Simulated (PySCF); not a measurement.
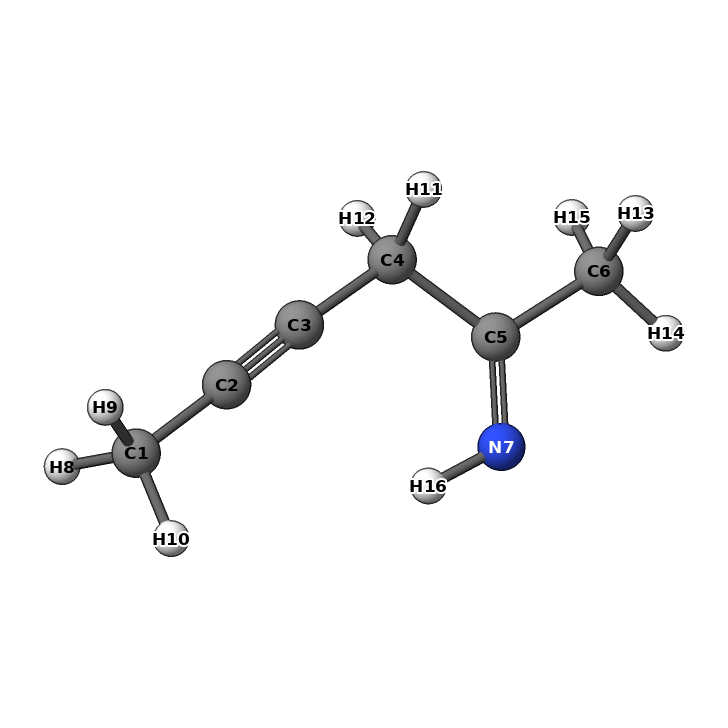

The questions are on isotropic NMR shieldings of the C atoms. Geometry: an end point of a reaction path computed with GFN2-xTB. Properties computed with GIAO PBE0/pcSseg-1 NMR shielding, non-relativistic, gas phase (PySCF 2.14.0).

Give the isotropic NMR shieldings of the C atoms atom by atom.

| atom | σ (ppm) |
| --- | --- |
| C1 | 182.2 |
| C2 | 96.7 |
| C3 | 107.5 |
| C4 | 155.2 |
| C5 | 14.0 |
| C6 | 158.0 |

Cost: the PBE0/pcSseg-1 NMR shielding run behind this (16 atoms in its input) took 10 s of wall time on one thread of AMD EPYC 9R45, with a peak memory of 0.77 GiB. The host was shared, so the time is rough.
